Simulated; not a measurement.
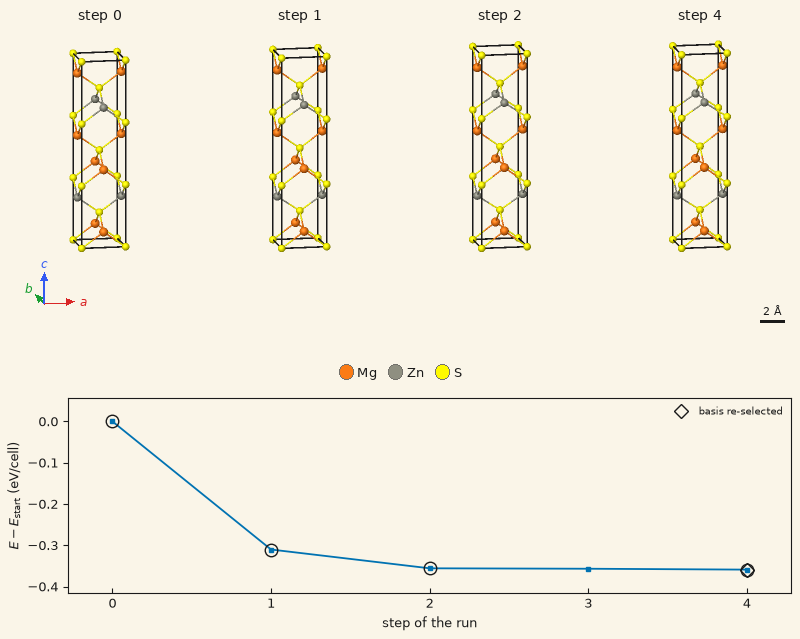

Frames of a relaxation of crystalline Mg2ZnS3 (a generated structure, set up in I-4m2) (coarse preliminary run), marked on the history of the run. A ball-and-stick model of the conventional cell (2 times the calculation's cell), seen slightly off an axis. Lengths and directions refer to the drawn axes.

Method: DFT PBE, scalar-relativistic, plane waves, PAW.

The input:
```yaml
crystal:
  lattice:
    - [-1.91660314, 1.91660314, 8.13145845]
    - [1.91660314, -1.91660314, 8.13145845]
    - [1.91660314, 1.91660314, -8.13145845]
  atoms:
    - { symbol: Mg, position: [0.41666667, 0.91666667, 0.5] }
    - { symbol: Mg, position: [0.08333333, 0.58333333, 0.5] }
    - { symbol: Zn, position: [0.75, 0.25, 0.5] }
    - { symbol: S, position: [0.0, 0.0, 0.0] }
    - { symbol: S, position: [0.66666667, 0.66666667, 0.0] }
    - { symbol: S, position: [0.33333333, 0.33333333, 0.0] }
basis:
  ecutwfc: 420
kpoints:
  mp_grid: { grid: [6, 6, 6] }
hamiltonian:
  xc: pbe
scf:
  occupations: { method: gaussian, width: 0.1 }
  lower_state_search: "off"
output:
  forces: true
  stress: true
  eigenvalues: true
relax:
  adjacent_minimum: "off"
  f_tol: 0.04
  max_steps: 70
  cell: { stress_tol: 0.4 }
```

Launched with:
```bash
dft run input.yaml --threads 1 --pin off --max-ram 2560MiB --backend cpu --events-out ev --progress --plain --runs-dir out
```

Describe the path.

Answer. Over 3 accepted moves (4 points after the start) the energy falls by 0.359 eV per cell of the calculation. Largest force component: 0.78 eV/Å at the start, 0.00047 eV/Å at the end. The pressure goes from 7.80 to 0.03 GPa. At 1 point the geometry stayed and the basis and grid were re-selected for the new cell (energy shift of 2.2 meV per cell of the calculation at most each time). The largest moves relative to the cell, 0.089 Å, are those of S5 and S6. S6 goes along −c. Largest moves by element: S 0.089 Å, Mg 0.047 Å. Zn stays in place. The volume changes by +11.0 %, with a = b 3.833 → 3.964 Å (+3.4 %), c 16.263 → 16.876 Å (+3.8 %). Some distances before and after: Mg1–S4 2.347 → 2.458 Å, Mg1–S6 2.347 → 2.455 Å, Zn3–S5 2.347 → 2.380 Å. Among the angles between lasting bonds that change: S5–Zn3–S5 109.5° → 112.8°, Zn3–S5–Zn3 109.5° → 112.8°. The space group stays I-4m2 (No. 119). Energy changes below include the shifts from bases selected anew. From step 0 to 1: S atoms move most (0.06 Å), volume +6.6 %, energy −0.310 eV per cell of the calculation. From step 1 to 2: S atoms move most (0.02 Å), volume +3.5 %, energy −45.5 meV per cell of the calculation. From step 2 to 4: volume +0.6 %, energy −3.2 meV per cell of the calculation.

| step | E − E(0), meV/atom | largest force component, eV/Å | pressure, GPa | volume, Å³/atom | note |
| --- | --- | --- | --- | --- | --- |
| 0 | 0.00 | 0.7844 | 7.80 | 19.913 |  |
| 1 | -51.71 | 0.2098 | 2.63 | 21.224 |  |
| 2 | -59.29 | 0.0146 | 0.40 | 21.959 |  |
| 3 | -59.46 | 0.0006 | 0.03 | 22.095 |  |
| 4 | -59.82 | 0.0005 | 0.03 | 22.095 | same geometry, new basis |

The PBE cell relaxation behind this (6 atoms in its input) needed 62 s of wall time on one thread of Arm Neoverse V1, with a peak memory of 0.4 GiB. The host was shared, so the time is rough. The program was a development build.
